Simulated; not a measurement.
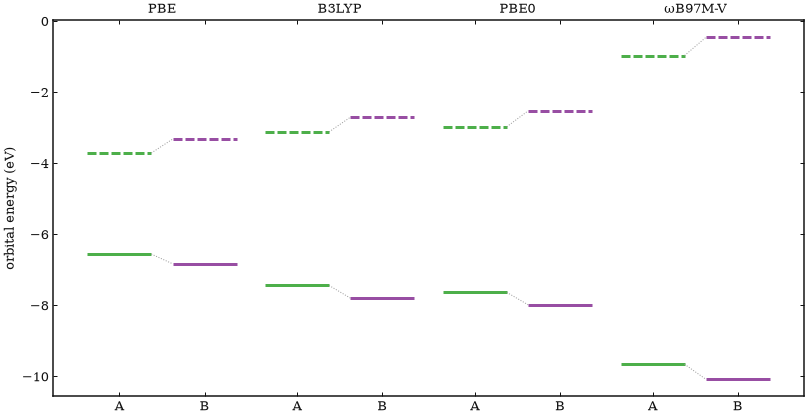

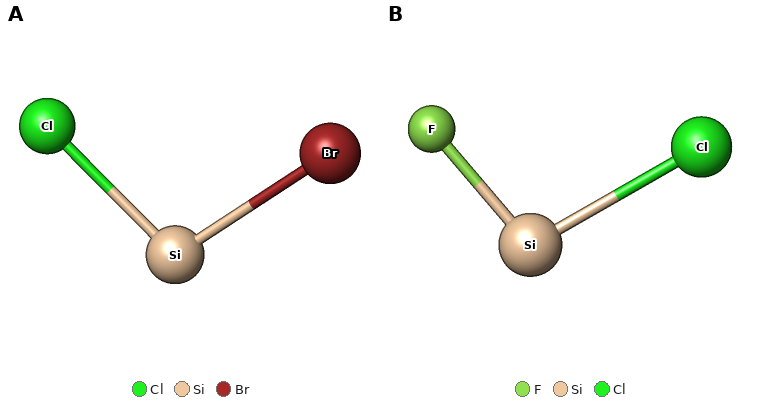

One change: A, SiBrCl (SMILES Cl[Si]Br), becomes B, SiClF (SMILES F[Si]Cl). Br on Si is replaced by F. HOMO (solid) and LUMO (dashed) computed in def2-TZVPP at PBE0-D4/def2-TZVP geometries, both minima by their frequencies, gas phase.

**What does the change do to HOMO and LUMO?**

PBE: the HOMO falls by 0.27 eV, the LUMO rises by 0.39 eV, and the separation goes from 2.84 to 3.51 eV. B3LYP: the HOMO falls by 0.36 eV, the LUMO rises by 0.41 eV, and the separation goes from 4.32 to 5.09 eV. PBE0: the HOMO falls by 0.35 eV, the LUMO rises by 0.45 eV, and the separation goes from 4.66 to 5.46 eV. ωB97M-V: the HOMO falls by 0.42 eV, the LUMO rises by 0.51 eV, and the separation goes from 8.69 to 9.62 eV.

**Do the functionals agree on the effect?**

They agree on the direction for both levels; the HOMO shift lies between −0.42 and −0.27 eV and the LUMO shift between 0.39 and 0.51 eV, while the separations themselves differ by up to 6.1 eV between functionals.
